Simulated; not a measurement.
CH4CuOSi (doublet)

Input file:

```
crystal:
  periodic: [false, false, false]
  atoms:
    - {symbol: C, position_ang: [1.163312, -0.487333, -1.675302]}
    - {symbol: Cu, position_ang: [-0.638062, 0.093966, -0.726436]}
    - {symbol: O, position_ang: [-0.542176, -1.873141, -0.038019]}
    - {symbol: Si, position_ang: [0.481868, -2.059670, -1.231791]}
    - {symbol: H, position_ang: [-1.856722, 0.651876, -0.021641]}
    - {symbol: H, position_ang: [1.501696, -0.282216, -2.694110]}
    - {symbol: H, position_ang: [0.476579, -3.319284, -2.027640]}
    - {symbol: H, position_ang: [1.814251, -0.021911, -0.923111]}
basis:
  gaussian:
    orbitals: def2-TZVPD
magnetization:
  spin_polarized: true
  initial_magnetization: 1
hamiltonian:
  xc: {name: PBE0}
output: {forces: true, orbitals: {seedname: orbitals}}
```

Launched as:

```sh
dft run input.yaml --threads 2 --pin off --max-ram 4350MiB --events-out events.jsonl --progress --plain --runs-dir runs
```

Geometry: PBE0-D3(BJ)/pcseg-1.

Method: isolated molecule in a Gaussian basis; Kohn-Sham density functional theory, functional PBE0.

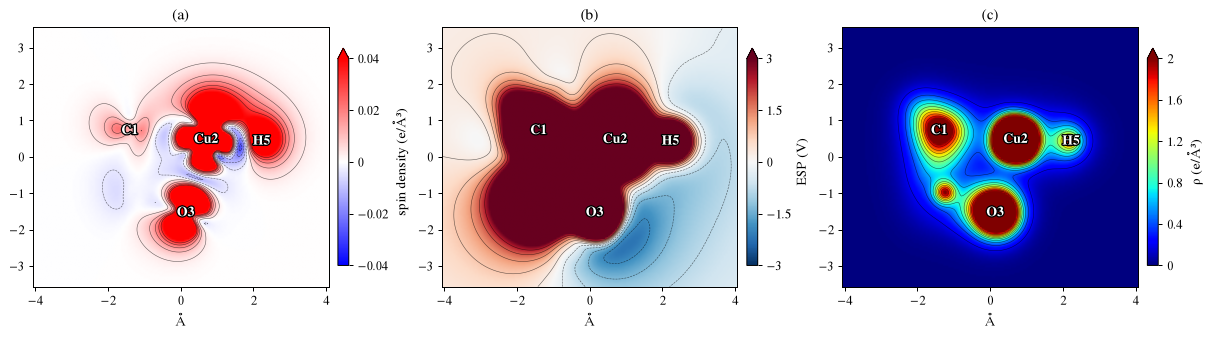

Figure 1. (a) spin density; (b) electrostatic potential; (c) total electron density on the plane of atoms C1, Cu2 and O3.

What do the fields say about this system?

Answer. The plane passes through C, Cu, O and H nuclei. Cu–O (2.09 Å): ρ is about 0.45 e/Å³ halfway. C–Cu (2.12 Å): the density is about 0.53 e/Å³ at the midpoint. The unpaired spin (1 electron) lies mostly on Cu2 (about 0.7), O3 (about 0.1) and H5 (about 0.1), in electrons by Hirshfeld's partition. In this plane, outside the dense part of the molecule, the potential is most negative (−2.2 V) near O3.

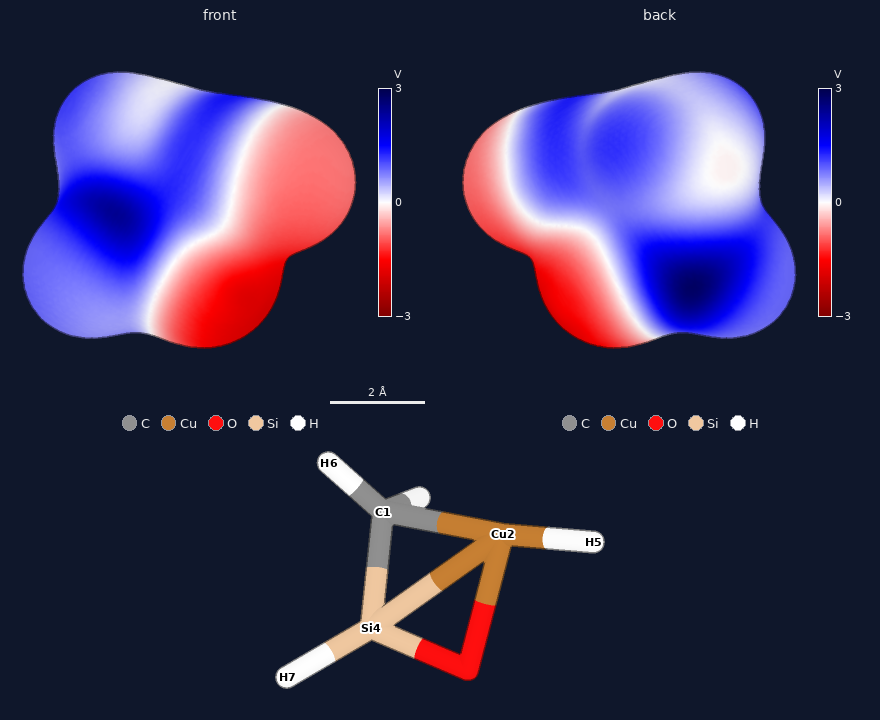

Figure 2. The electrostatic potential painted on the density surface at 0.002 e/bohr³, seen from the front and from behind; the colour scale runs from red (negative) to blue (positive). The bare structure is drawn below in the same view.

Which sites attract a positive test charge, and which a negative one?

Answer. A positive charge is drawn to the negative regions and a negative charge to the positive ones. The most negative region (about −1.9 V) lies over O3, the most positive (about +2.6 V) over Si4. O3 is a likely acceptor of a hydrogen bond.

How polar is the molecule by this calculation?

Answer. Its dipole moment is 3.72 D.

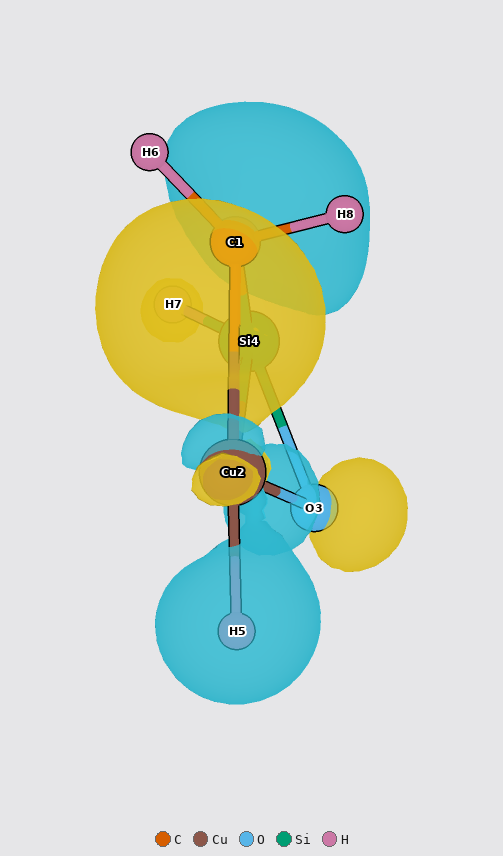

Figure 3. The HOMO (α) at ±0.15 Å⁻³ᐟ² (yellow and cyan are the two phases), seen at an oblique angle.

Where does this orbital lie, and at what energy?

Answer. It lies mainly on C1 (about 40 %), Cu2 (about 15 %), Si4 (about 15 %), H5 (about 10 %) and O3 (about 10 %). Its energy is −7.33 eV.

Run time: the run behind this (8 atoms in its input) took 20 s on 2 threads of Arm Neoverse V1. The host was shared, and the program was a development build.
